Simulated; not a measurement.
## Run report: InGaAs2, single-point calculation

- system: InGaAs2 (R3m, 4 atoms in the cell)
- method: independent-particle optics of PBE with spin-orbit coupling bands, plane waves, PAW

The structure was built on a prototype by a generator; it need not be a known phase. The run did not end well. The geometry comes from this level: r2SCAN.

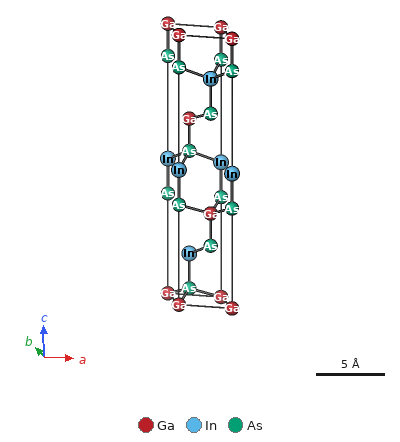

Fig. 1: The input geometry (ball-and-stick view of the cell 3 times as large as that of the calculation, set on its symmetry axes, seen slightly off an axis). An atom can appear more than once, as a periodic image.

The input:
```yaml
crystal:
  lattice:
    - [2.0828439995, 1.2025305438, 6.8182496368]
    - [-2.0828439995, 1.2025305438, 6.8182496368]
    - [0.0, -2.4050610875, 6.8182496368]
  atoms:
    - { symbol: Ga, position: [0.999885315, -0.000114685, -0.000114685] }
    - { symbol: In, position: [0.4995097793, 0.4995097793, 0.4995097793] }
    - { symbol: As, position: [0.3703333142, 0.3703333142, 0.3703333142] }
    - { symbol: As, position: [0.8802715914, 0.8802715914, 0.8802715914] }
kpoints:
  mp_grid: { grid: [4, 4, 4] }
hamiltonian:
  xc: pbe
scf:
  occupations: { method: fermi_dirac, width: 0.02 }
  n_extra_bands: 32
magnetization:
  noncollinear: true
  spin_orbit: true
output:
  optics: { e_range: [0, 12], de: 0.05, sigma: 0.1, bands: scf }
```

Run as:
```bash
dft run input.yaml --threads 4 --pin off --max-ram 3686MiB --backend cpu --events-out ev --progress --plain --runs-dir out
```

Log:
```
basis.fft_grid_basis auto: the FFT boxes are laid along the combinations [[1, 0, -1], [0, 1, -1], [0, 0, 1]] of the cell's own vectors, 4.166, 4.166 and 7.230 Å long. The dense box has 30×30×50 points. Along the cell's own vectors, as sized, it would have 50×50×50, 2.78 times as many. Of the 6 symmetry operations that the crystal satisfies within crystal.symmetry.tolerance (time reversal apart; of a slab, those that keep its plane) the dense box along the cell's own vectors carries 6, and the one as laid loses 4 of those. basis.fft_grid_basis: typed keeps the cell's own vectors: state it where this run's energies or levels are differenced outside the engine with another run's, or held beside a run that keeps those vectors.
scf.n_extra_bands = 32 over 56 filled bands (N_el = 56.0): the run solves 88 bands
Engine: dft, x86_64-unknown-linux-gnu
Pseudopotentials: kind: paw_fr
Pseudopotential: Ga, paw_fr, valence charge 13, recommended cutoff 420 eV (normal), Ga.paw#standard-fr
Pseudopotential: In, paw_fr, valence charge 13, recommended cutoff 420 eV (normal), In.paw#standard-fr
Pseudopotential: As, paw_fr, valence charge 15, recommended cutoff 420 eV (normal), As.paw#standard-fr
Functional definition: PBE
  parameter kappa = 0.804
  parameter beta = 0.06672455060314922
  exchange = pbe_x(kappa = kappa, mu = beta*pi^2/3)
  correlation = pbe_c(beta = beta)
non-collinear run that drives no moment, with spin-orbit: no starting moment large enough to seed its density (crystal.atoms[].spin), no starting occupations that ask for one, no magnetisation constraint and no magnetic field, so the semilocal B_xc is pinned to zero
Crystal: 4 atoms, lattice volume = 102.465 Å³
Basis set: ecut = 420 eV, 1973 PW (Γ), FFT grids on a1−a3, a2−a3, a3
Bands: 88, of which v1, the nominal top of the filled ones, is band 56 counted from 1 (55 counted from 0)
Symmetry: 6 space group operations + 6 with time reversal
Magnetic group: BNS 160.66 (UNI 1296), of the structure as read, at distance tolerance 4.7e-5 Å
k-points: 13 of 64 (time reversal used)
Projection manifold: j_resolved (fully-relativistic pseudo-atomic orbitals)
Non-local potential: Ga, projectors of the file, l = 0: 2, l = 1: 4, l = 2: 6, l = 3: 2
Non-local potential: In, projectors of the file, l = 0: 2, l = 1: 4, l = 2: 4, l = 3: 4
Non-local potential: As, projectors of the file, l = 0: 2, l = 1: 4, l = 2: 6, l = 3: 2
PAW form: soft (Blöchl's): semilocal exchange-correlation on the pseudo side does not see the compensation charge
PAW one-centre angular grid: Ga, 590 points (default); XC on 64 Gauss nodes
PAW one-centre angular grid: In, 590 points (default); XC on 64 Gauss nodes
PAW one-centre angular grid: As, 590 points (default); XC on 64 Gauss nodes
Initial density: superposition of atomic densities (chi_scale 0.1, normalization cell, long waves kept (reshape's long-wave potential 0.03 eV rms))
Initial wavefunctions: pseudopotential atomic-orbital guess
Functional: x = pbe(κ = 0.804, μ = 0.2195149727645171), c = pbe(β = 0.06672455060314922)
SCF iter   1: F=—  HF=-19096.431182 eV  |F-HF|=—  |Δ(HF+E_count)|=         —  Δρ=3.37e-2  dr2=8.47e-1  dr2_m=0.00e0 (ungated)  ethr=3.10e-3  |M|=0.00e0 ∫|m|=0.00e0 μB  |m|>n=0.0e0 m-floor=0.0e0 τ_xc=0.0e0  β_m=0.30  ⟨swp⟩=6.1  Hψ=5109  notcnv=0  defer=209
preconditioner: auto → Resta (q_TF=auto, 2.467 Å⁻¹)  ε∞=2.5  [insulator: Δε(μ)=0.048 eV  Ē_g=18.198 eV  σ=0.020 eV  W_gap=0.54  n_scr=28 (ndim 8)  ℏωp=22.0 eV  f_vac=0.007  D(μ)=0.56/eV (n_scr^D=2)  ε∞_Penn≈2.5]
spin=Noncollinear: Resta preconditioning applied to the charge; magnetization (m_x, m_y, m_z) channels mix plain (no charge-response kernel on spin).
SCF iter   2: F=—  HF=-19096.359248 eV  |F-HF|=—  |Δ(HF+E_count)|=   7.19e-2  Δρ=2.42e-2  dr2=4.55e-1  dr2_m=0.00e0 (ungated)  ethr=1.51e-3  |M|=0.00e0 ∫|m|=0.00e0 μB  |m|>n=0.0e0 m-floor=0.0e0 τ_xc=0.0e0  β_m=0.65  ⟨swp⟩=1.0  Hψ=1326  notcnv=0  defer=265
SCF iter   3: F=—  HF=-19096.296255 eV  |F-HF|=—  |Δ(HF+E_count)|=   6.30e-2  Δρ=2.96e-3  dr2=1.04e-2  dr2_m=0.00e0 (ungated)  ethr=8.12e-4  |M|=0.00e0 ∫|m|=0.00e0 μB  |m|>n=0.0e0 m-floor=0.0e0 τ_xc=0.0e0  β_m=0.60  ⟨swp⟩=2.8  Hψ=1406  notcnv=0  defer=338
SCF iter   4: F=—  HF=-19096.293754 eV  |F-HF|=—  |Δ(HF+E_count)|=   2.50e-3  Δρ=1.38e-3  dr2=1.84e-3  dr2_m=0.00e0 (ungated)  ethr=1.85e-5  |M|=0.00e0 ∫|m|=0.00e0 μB  |m|>n=0.0e0 m-floor=0.0e0 τ_xc=0.0e0  β_m=0.67  ⟨swp⟩=2.0  Hψ=1544  notcnv=0  defer=346
SCF iter   5: F=—  HF=-19096.295523 eV  |F-HF|=—  |Δ(HF+E_count)|=   1.77e-3  Δρ=5.34e-4  dr2=3.48e-4  dr2_m=0.00e0 (ungated)  ethr=3.29e-6  |M|=0.00e0 ∫|m|=0.00e0 μB  |m|>n=0.0e0 m-floor=0.0e0 τ_xc=0.0e0  β_m=0.71  ⟨swp⟩=2.0  Hψ=1336  notcnv=0  defer=346
SCF iter   6: F=—  HF=-19096.295950 eV  |F-HF|=—  |Δ(HF+E_count)|=   4.27e-4  Δρ=1.90e-4  dr2=4.25e-5  dr2_m=0.00e0 (ungated)  ethr=6.21e-7  |M|=0.00e0 ∫|m|=0.00e0 μB  |m|>n=0.0e0 m-floor=0.0e0 τ_xc=0.0e0  β_m=0.75  ⟨swp⟩=2.0  Hψ=1504  notcnv=0  defer=346
SCF iter   7: F=—  HF=-19096.296037 eV  |F-HF|=—  |Δ(HF+E_count)|=   8.75e-5  Δρ=5.28e-5  dr2=2.69e-6  dr2_m=0.00e0 (ungated)  ethr=7.59e-8  |M|=0.00e0 ∫|m|=0.00e0 μB  |m|>n=0.0e0 m-floor=0.0e0 τ_xc=0.0e0  β_m=0.72  ⟨swp⟩=2.0  Hψ=1476  notcnv=0  defer=346
SCF iter   8: F=—  HF=-19096.296070 eV  |F-HF|=—  |Δ(HF+E_count)|=   3.26e-5  Δρ=2.03e-5  dr2=3.24e-7  dr2_m=0.00e0 (ungated)  ethr=4.80e-9  |M|=0.00e0 ∫|m|=0.00e0 μB  |m|>n=0.0e0 m-floor=0.0e0 τ_xc=0.0e0  β_m=0.79  ⟨swp⟩=2.0  Hψ=1710  notcnv=0  defer=346
SCF iter   9: F=—  HF=-19096.296071 eV  |F-HF|=—  |Δ(HF+E_count)|=   1.12e-6  Δρ=6.38e-6  dr2=5.02e-8  dr2_m=0.00e0 (ungated)  ethr=5.79e-10  |M|=0.00e0 ∫|m|=0.00e0 μB  |m|>n=0.0e0 m-floor=0.0e0 τ_xc=0.0e0  β_m=0.77  ⟨swp⟩=2.0  Hψ=1476  notcnv=0  defer=346
SCF iter  10: F=—  HF=-19096.296071 eV  |F-HF|=—  |Δ(HF+E_count)|=   8.37e-8  Δρ=1.45e-6  dr2=2.48e-9  dr2_m=0.00e0 (ungated)  ethr=8.96e-11  |M|=0.00e0 ∫|m|=0.00e0 μB  |m|>n=0.0e0 m-floor=0.0e0 τ_xc=0.0e0  β_m=0.82  ⟨swp⟩=2.0  Hψ=1268  notcnv=0  defer=346
SCF iter  11: F=—  HF=-19096.296071 eV  |F-HF|=—  |Δ(HF+E_count)|=   8.62e-9  Δρ=4.39e-7  dr2=2.56e-10  dr2_m=0.00e0 (ungated)  ethr=4.42e-12  |M|=0.00e0 ∫|m|=0.00e0 μB  |m|>n=0.0e0 m-floor=0.0e0 τ_xc=0.0e0  β_m=0.91  ⟨swp⟩=2.0  Hψ=1221  notcnv=0  defer=346
SCF iter  12: F=—  HF=-19096.296071 eV  |F-HF|=—  |Δ(HF+E_count)|=  8.62e-10  Δρ=1.04e-7  dr2=1.87e-11  dr2_m=0.00e0 (ungated)  ethr=1.00e-12  |M|=0.00e0 ∫|m|=0.00e0 μB  |m|>n=0.0e0 m-floor=0.0e0 τ_xc=0.0e0  β_m=0.87  ⟨swp⟩=2.0  Hψ=1006  notcnv=0  defer=346
SCF iter  13: F=-19096.296071 eV  HF=-19096.296071 eV  |F-HF|=0.00e0  |Δ(HF+E_count)|=  2.18e-11  Δρ=4.80e-8  dr2=2.82e-12  dr2_m=0.00e0 (ungated)  ethr=1.00e-12  |M|=0.00e0 ∫|m|=0.00e0 μB  |m|>n=0.0e0 m-floor=0.0e0 τ_xc=0.0e0  ⟨swp⟩=10.8  Hψ=6066  notcnv=0
SCF 1 converged in 13 iterations: F = -19096.296071 eV  dr2 = 2.82e-12
  greatest PAW one-centre occupation: 0.999 electrons in one spin orbital (limit 2), on the As atom at site 2 (counted from 0), in its partial waves of l = 2
```

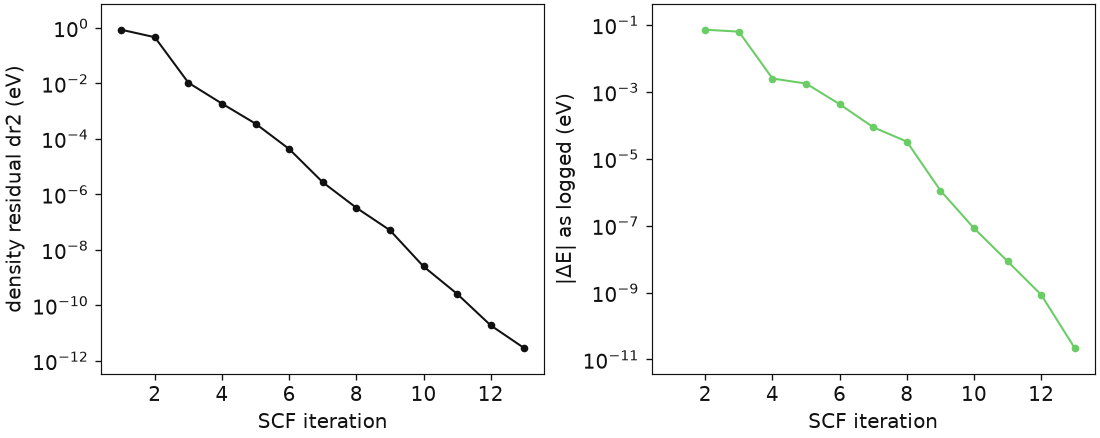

Fig. 2: Convergence of the self-consistent field: density residual dr2 and size of the energy change against the SCF iteration. The run ended after 13 iterations.

```
Optics k sum: 0 of 13 k-points
Optics k sum: 1 of 13 k-points
Optics k sum: 2 of 13 k-points
Optics k sum: 3 of 13 k-points
Optics k sum: 4 of 13 k-points
Optics k sum: 5 of 13 k-points
Optics k sum: 6 of 13 k-points
Optics k sum: 7 of 13 k-points
Optics k sum: 8 of 13 k-points
Optics k sum: 9 of 13 k-points
Optics k sum: 10 of 13 k-points
Optics k sum: 11 of 13 k-points
Optics k sum: 12 of 13 k-points
Optics k sum: 13 of 13 k-points
Optics k sum: 0 of 13 k-points
Optics k sum: 1 of 13 k-points
Optics k sum: 2 of 13 k-points
Optics k sum: 3 of 13 k-points
Optics k sum: 4 of 13 k-points
Optics k sum: 5 of 13 k-points
Optics k sum: 6 of 13 k-points
Optics k sum: 7 of 13 k-points
Optics k sum: 8 of 13 k-points
Optics k sum: 9 of 13 k-points
Optics k sum: 10 of 13 k-points
Optics k sum: 11 of 13 k-points
Optics k sum: 12 of 13 k-points
Optics k sum: 13 of 13 k-points
Optics k sum: 0 of 13 k-points
Optics k sum: 1 of 13 k-points
Optics k sum: 2 of 13 k-points
Optics k sum: 3 of 13 k-points
Optics k sum: 4 of 13 k-points
Optics k sum: 5 of 13 k-points
Optics k sum: 6 of 13 k-points
Optics k sum: 7 of 13 k-points
Optics k sum: 8 of 13 k-points
Optics k sum: 9 of 13 k-points
Optics k sum: 10 of 13 k-points
Optics k sum: 11 of 13 k-points
Optics k sum: 12 of 13 k-points
Optics k sum: 13 of 13 k-points
Optics k sum: 0 of 13 k-points
```

Outcome:

| quantity | value |
| --- | --- |
| outcome | stopped at the time limit |
| space group (tolerance 0.01 Å) | R3m (160) |
| hardware | 4 threads of Intel Xeon @ 2.50GHz (Skylake/Cascade Lake), 16 GiB of memory available, shared host |
| wall time | 6.9 min (CPU time 14 min) |
| peak memory | 1.3 GiB |

The run was cut off by its time limit, so the output is incomplete.
